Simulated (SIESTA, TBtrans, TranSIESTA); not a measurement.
# Transport through two Ni(100) faces with their outer planes 5.0 Å apart, part 4 of 4

How much does the conductance of two Ni(100) faces with their outer planes 5.0 Å apart change when one lead's moments are turned? The current runs along the third cell vector; the first and last atoms are layers of the leads.

SIESTA 5.4.2, TranSIESTA 5.4.2 and TBtrans 5.4.2; LDA, numerical atomic orbitals (SZP), PseudoDojo norm-conserving files converted to PSML; Green functions with half-infinite leads (the session's first sound run).

So far, conductance (G₀): step 4 (T(E) at 0 V, case parallel) 0.0314.

## (6) The junction at zero bias, case antiparallel (continued)

Level of this step: LDA, numerical atomic orbitals (SZP), PseudoDojo norm-conserving files converted to PSML; open system by non-equilibrium Green functions (TranSIESTA).

The potential energy less E_F, planar mean oscillates, so the rows of the table below give means over windows of 1.81 Å about each position, cut where the curve ends. Its maxima inside the range that stand out by 2 % of the span (Å: eV): 1.7: -2.68, 3.5: -2.64, 5.2: -2.76, 7.0: -2.82, 8.8: -3.01, 12.2: 4.13, 15.6: -3.01, 17.3: -2.82, 19.1: -2.76, 20.8: -2.64, 22.6: -2.68. Its minima: 0.9: -23.8, 2.7: -23.9, 4.4: -23.9, 6.2: -24.0, 7.9: -24.0, 9.7: -24.0, 14.7: -24.0, 16.5: -24.0, 18.2: -24.0, 20.0: -23.9, 21.7: -23.9, 23.5: -23.8.

Electrostatic, planar mean. The potential energy less E_F, planar mean by z; means over each step:

```tsv
z (Å)	potential energy less E_F, planar mean (eV)
0.91	-11.3
2.71	-11.4
4.52	-11.4
6.33	-11.5
8.14	-11.6
9.95	-10.2
11.76	3.88
13.57	-0.853
15.38	-12.1
17.20	-12.1
19.00	-12.0
20.81	-11.9
22.62	-11.9
```

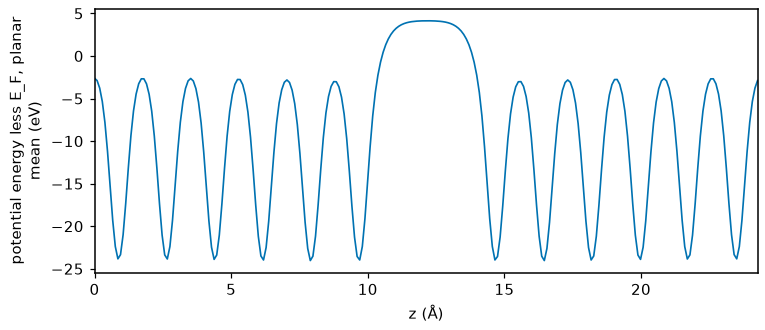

Potential energy less E_F, planar mean against z.

The open region is not held to a fixed charge; it ends 0.0053 electron under neutrality, which is small. The largest force on an atom between the electrode layers and over 3 Å from them is 1.2 eV/Å, so this geometry lies well off its minimum at this level.

## (7) Transmission at zero bias, case antiparallel

This step: LDA, numerical atomic orbitals (SZP), PseudoDojo norm-conserving files converted to PSML; open system by non-equilibrium Green functions (TBtrans 5.4.2).

The input, TBT.fdf:

```
TS.Voltage 0 eV
%block TBT.k
  20 0 0 0.0
  0 20 0 0.0
  0 0 1 0.0
%endblock TBT.k
%block TBT.Contour.line
  from -1.02 eV to 1.02 eV
  delta 0.04 eV
  method mid-rule
%endblock TBT.Contour.line
TBT.T.Bulk true
TBT.DOS.Gf true
TBT.T.Eig 0
TBT.Elecs.Eta 0.0001 eV
%include DEV.fdf
```

On the command line:

```sh
OMP_NUM_THREADS=1 mpirun -n 4 tbtrans TBT.fdf > antiparallel.tbt0.out
```

The log of the run:

```text
[set-up: chosen lines alone; mixer, timer, moment and ruler lines and repeats of a warning are left out throughout]
                           *  WELCOME TO TBtrans  *
reinit: Reading from file TBT.fdf
reinit: System Label: DEV
tbt: Number of transport k-points = 202
tbt: Electronic temperature (reference)             =  300.0000 K
tbt: No applied bias
tbt:           >> Electrodes <<
tbt: >> Left
tbt:   Chemical shift                               =    0.000000 eV
tbt:   Electronic temperature                       =  300.000000 K
[...]
Left principal cell is perfect!
 Right principal cell is perfect!
Region (4): [A]-device
  [ 5 -- 8 ]
  [ 1 -- 4 ]
  [ 5 -- 6 ]
  [ 9 -- 12 ]
  [ 7 -- 8 ]
Region (4): [TRI] device region
tbt: [memory] sum of electrode and sparse: 2.719 MB
tbt: Estimated file size of DEV.TBT_UP.nc: 6.258 MB
[...]
Currents (ensure entire Fermi function window):
Left -> Right, V [V] / I [A]:  0.00000     V /  0.00000     A
Left -> Right, V [V] / P [W]:  0.00000     V /  0.00000     W
[...]
tbt: Estimated file size of DEV.TBT_DN.nc: 6.258 MB
[...]
Currents (ensure entire Fermi function window):
Left -> Right, V [V] / I [A]:  0.00000     V /  0.00000     A
Left -> Right, V [V] / P [W]:  0.00000     V /  0.00000     W
```

Run time: 91 s. Hardware: 4 MPI ranks of AMD EPYC 7B13 (Zen 3), shared host; peak memory 0.27 GiB.

Numbers from this step:

| Property | Result |
| --- | --- |
| transmission of spin up | 0.02829 |
| transmission of spin down | 0.02829 |
| conductance | 0.02901 G₀ |
| conductance per area | 3.63e13 S/m² |

Each spin. The transmission, up = down by energy, zero at the Fermi level:

```tsv
energy (eV)	transmission, up = down
-1.000	0.0175
-0.840	0.0285
-0.760	0.0385
-0.680	0.0263
-0.520	0.0409
-0.480	0.0574
-0.400	0.0430
-0.360	0.0512
-0.240	0.0338
-0.120	0.0364
-0.080	0.0302
0.000	0.0283
0.080	0.0319
0.240	0.0253
0.400	0.0275
0.520	0.0297
0.680	0.0335
0.840	0.0379
1.000	0.0426
```

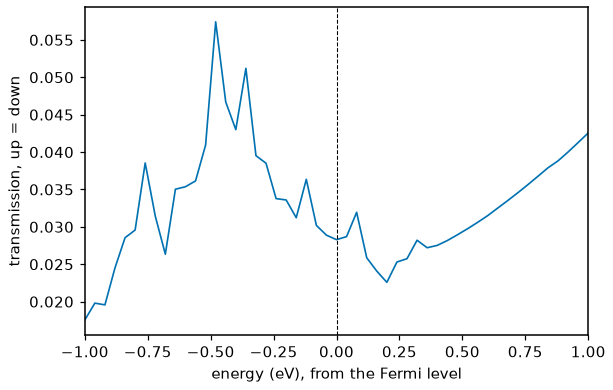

Transmission, up = down, plotted against energy.

The conductance is 0.0290 G0, 7.6 % under that of the case parallel. Per area that is a resistance of 0.0276 Ω µm².

## (8) Magnetoresistance

This step: magnetoresistance from the two alignments (SIESTA post-processed).

The two alignments give the magnetoresistance, (G parallel − G antiparallel) / G antiparallel.

This step gave:

```
conductance, parallel     : 0.03139 G₀
conductance, antiparallel : 0.02901 G₀
magnetoresistance         : 8.190 %
```

## (9) What came out

* conductance, parallel: 0.0314 G₀
* conductance, antiparallel: 0.0290 G₀
* magnetoresistance: 8.19 %

In words: Turning one lead's moments takes the conductance from 0.0314 to 0.0290 G0, a magnetoresistance of (0.03139 − 0.02901) / 0.02901 = 8.19 %. In the case parallel the junction passes 2.1 % of what the lead's channels allow. Its spin polarisation (up − down)/(up + down) at the Fermi level is -20 %, and it runs from -35 to -16 % within 0.08 eV. The geometry stands as built, unrelaxed; at zero bias the first case bears forces up to 1.2 eV/Å on atoms away from the electrode layers. The gap nears the reach of the confined orbitals, which cut the vacuum tails short, so tunnelling comes out too weak there. In the case parallel T(E), summed over spins, doesn't run one way near the Fermi level; it lies from 0.060 to 0.072 within 0.08 eV. The transverse mesh and the energy step were not refined, so the conductance is not shown to be converged. TranSIESTA warns that the electrodes have fewer than the 20 k-points along the current that it recommends. Moments are collinear throughout. Of the session's 8 records, 1 is not shown: repeated electrode runs and relaxations, cycles of the same form as earlier ones, some side tests of settings, or summaries that rest on unsound runs.

[Logs are printed without paths, hosts, clocks, repeated set-up lines and the standing remarks that a program may print on its own settings, such as how far it seeks lower states.]

[Hosts, paths, dates, database ids (printed as entryN), source tags and the programs' standing remarks are cut or masked in the printed files.]

[The hand estimate by Mott's formula is printed only where it lies within 25 % of the full integral.]
